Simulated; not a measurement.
# Layer-resolved density of states of Ti₂CF₂ MXene monolayer

The density of states of Ti₂CF₂ MXene monolayer, projected onto the atoms of each layer (PBE-D3(BJ), 18 × 18 k-points in the plane). Symbols along the top name the layers, the dashed line is the Fermi level. The brightest or darkest 1 % of values share one colour.

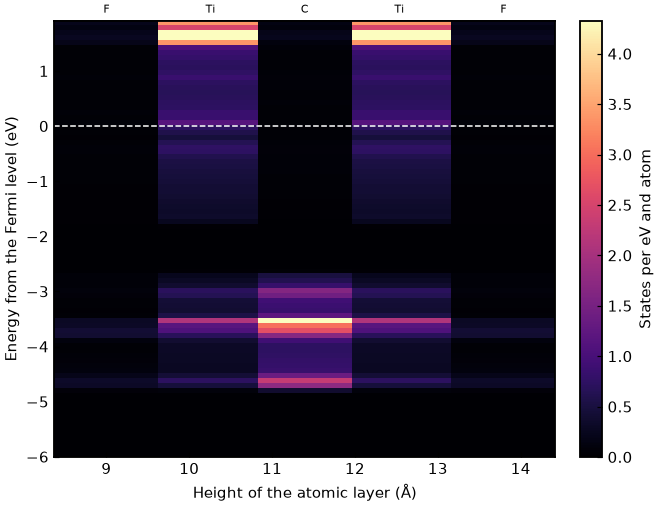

Within 1 eV of the Fermi level the Ti layers at 10.3 and 12.5 Å have the most states, 0.69 per eV and atom, and the F layers at 9.0 and 13.8 Å the fewest, 0.04. Only some of the empty bands were computed, so the map stops below the last of them and may lack states near its top. The sheet is a model: the run doesn't tell whether it can be made.

Cost of the run (SCF, bands and DOS, PBE-D3(BJ), Ti2CF2, 5 atoms, k-mesh 18×18×1, cutoff 420 eV): 9.1 s of wall time on 2 threads of AMD EPYC 9R14 (Zen 4), shared host.
